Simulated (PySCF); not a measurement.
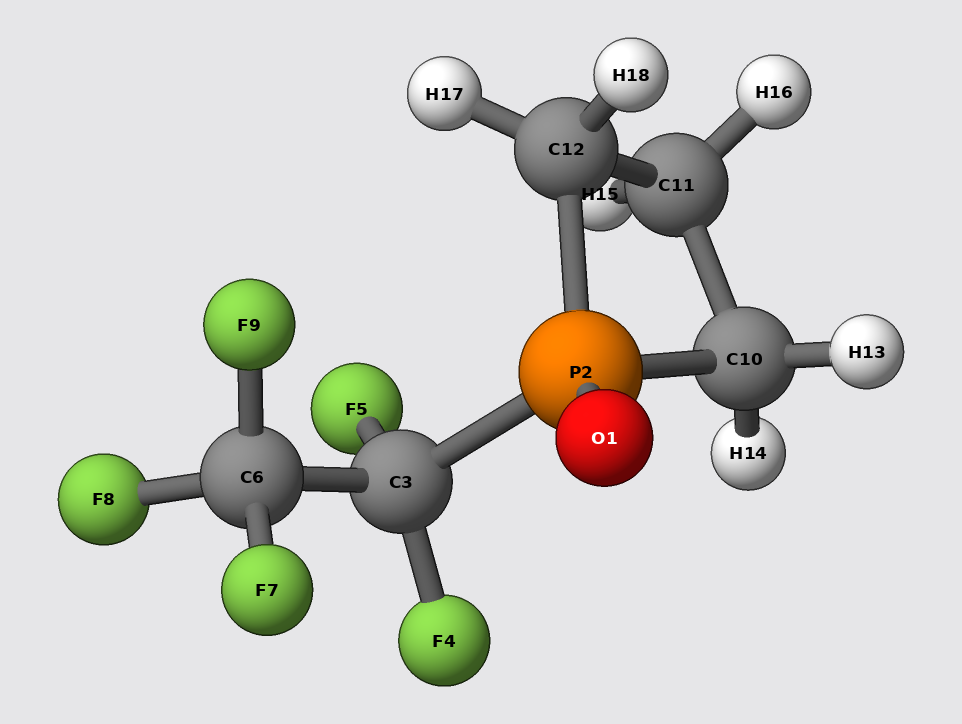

The geometry was computed by an optimisation with GFN2-xTB. No frequency run is at hand to confirm it as a minimum. Method: GIAO PBE0/pcSseg-1 NMR shielding, non-relativistic, gas phase (PySCF 2.14.0). Principal shieldings σ11 ≤ σ22 ≤ σ33, span Ω = σ33 − σ11, skew κ = 3(σiso − σ22)/Ω.

Give the shielding tensors of the P atoms.

| atom | σ11 | σ22 | σ33 | σiso | Ω | κ |
| --- | --- | --- | --- | --- | --- | --- |
| P2 | 196.1 | 227.4 | 464.8 | 296.1 | 268.7 | 0.77 |

Shieldings and span in ppm.

The geometry is semi-empirical. Around P such bond lengths and angles can be off by a tenth of an ångström or more and by several degrees, and values that hang on the shape move with them.

Timing: the PBE0/pcSseg-1 NMR shielding run behind this (18 atoms in its input) needed 3.1 min of wall time on one thread (processor not recorded).
